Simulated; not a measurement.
Single-point calculation, with input and output: CH$_{2}$F$_{2}$Si

System: CH$_{2}$F$_{2}$Si.
Method: CAM-B3LYP/def2-SVP, RKS.

The geometry was optimised with r2SCAN/def2-SVP.

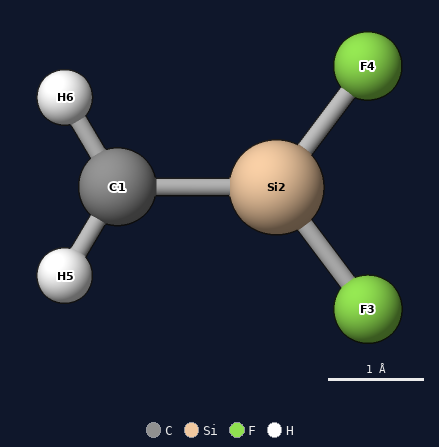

The input geometry (ball-and-stick view, seen on its broad side; atoms are numbered from 1 in the order of the input).

Input file
```yaml
crystal:
  periodic: [false, false, false]
  atoms:
    - {symbol: C, position_ang: [0.328465, 0.043314, 0.196026]}
    - {symbol: Si, position_ang: [-0.474230, -0.367088, -1.221822]}
    - {symbol: F, position_ang: [-0.295918, -1.711641, -2.078445]}
    - {symbol: F, position_ang: [-1.575389, 0.507295, -1.994112]}
    - {symbol: H, position_ang: [1.064876, -0.631860, 0.636359]}
    - {symbol: H, position_ang: [0.125496, 0.992179, 0.696595]}
basis:
  gaussian: {orbitals: def2-SVP}
hamiltonian: {xc: {name: CAM-B3LYP}}
```

Command:
```bash
dft run in.yaml --threads 1 --pin off --max-ram 3480MiB --events-out events.jsonl --progress --plain --runs-dir runs
```

What the program printed
```
Functional definition: CAM-B3LYP
  name "CAM-B3LYP"
  parameter alpha = 0.19
  parameter beta = 0.46
  parameter omega = 0.33/bohr
  parameter ac = 0.81
  exchange = (1 - alpha - beta)*b88_x + beta*b88_x_sr(omega) + alpha*exact_x + beta*exact_x_lr(omega)
  correlation = (1 - ac)*vwn5_c + ac*lyp_c
672 factors; integrals over basis functions are off by at most 9.8e-4 eV
211 factors; integrals over basis functions are off by at most 8.2e-6 eV
mean field evaluation 1: about -14366.0466 eV, gradient 5.6e1 eV
mean field evaluation 2: about -14363.4602 eV, gradient 6.3e1 eV
mean field evaluation 4: about -14372.7825 eV, gradient 3.0e0 eV
mean field evaluation 8: about -14372.8397 eV, gradient 1.5e-1 eV
mean field evaluation 16: about -14372.8398 eV, gradient 1.7e-5 eV
mean field -14372.83978280 eV, -528.1921197573 hartree, gradient 1.7e-5 eV, S^2 0.000000; 0 other end points of the search recorded, 0 dependent functions left out
reference -14372.83987565 eV, -528.1921231695 hartree; 20, 20 occupied and 50, 50 virtual orbitals, 672 factors
Total energy: -14372.83987565 eV, -528.1921231695 hartree
```

Key numbers

```csv
quantity,value
outcome,converged
total energy,−528.192123 hartree
basis functions,70
SCF solution under orbital rotations,stable
hardware,"1 thread of Arm Neoverse V2, 24 GiB of memory available, shared host"
wall time,1.6 s
peak memory,0.12 GiB
```
